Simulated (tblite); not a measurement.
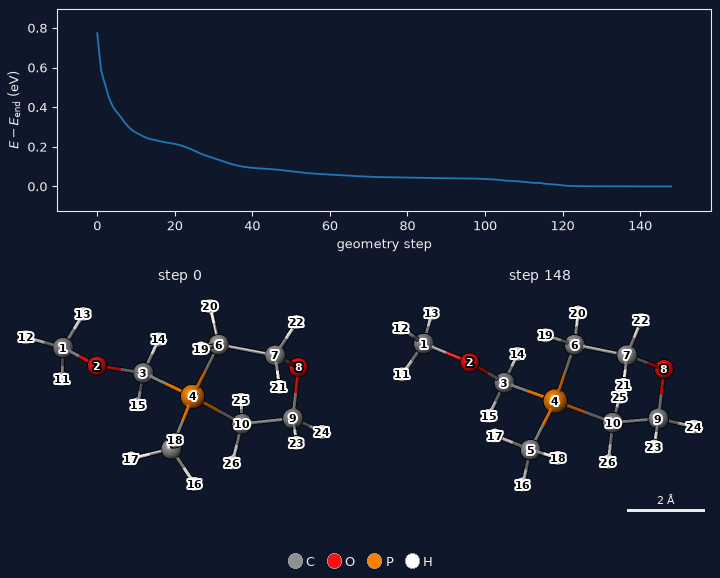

First and last geometry of a relaxation of C$_{7}$H$_{16}$O$_{2}$P (charge +1), with the history of the run. Style: ball-and-stick. Shown at a tilt.

Theory: GFN2-xTB geometry optimisation, gas phase in tblite. 

**What do the curves and the structures tell?**

It converged. Over 148 geometry steps the energy falls by 0.773 eV. The largest move after the best rigid fit is that of H16, 1.04 Å. Largest moves by element: H 1.04 Å, O 0.46 Å, C 0.42 Å, P 0.32 Å. Some distances before and after: C9–C10 1.490 → 1.541 Å, C6–H19 1.125 → 1.091 Å, C6–C7 1.510 → 1.540 Å, C10–H25 1.118 → 1.093 Å. Bond angles that change, for instance: O2–C3–P4 112.6° → 98.6°, C1–O2–C3 105.5° → 114.3°, O8–C9–H24 113.4° → 105.6°. Among other motions, torsion angles change about P4–C5 by about 60°.

```tsv
step	E − E(0), eV
0	0.0000
1	-0.1874
2	-0.2564
3	-0.3248
4	-0.3693
5	-0.3972
6	-0.4212
7	-0.4474
8	-0.4715
9	-0.4892
10	-0.5012
17	-0.5485
25	-0.5927
32	-0.6432
39	-0.6773
46	-0.6878
54	-0.7053
61	-0.7138
68	-0.7224
75	-0.7269
83	-0.7298
90	-0.7316
97	-0.7333
104	-0.7406
112	-0.7541
119	-0.7654
126	-0.7722
133	-0.7726
141	-0.7730
148	-0.7734
```

The GFN2-xTB geometry optimisation behind this (26 atoms in its input) took 1.5 s (wall time) on one thread of Intel Xeon Platinum 8488C, with a peak memory of 0.18 GiB. The host was shared with other jobs, which can slow a run.
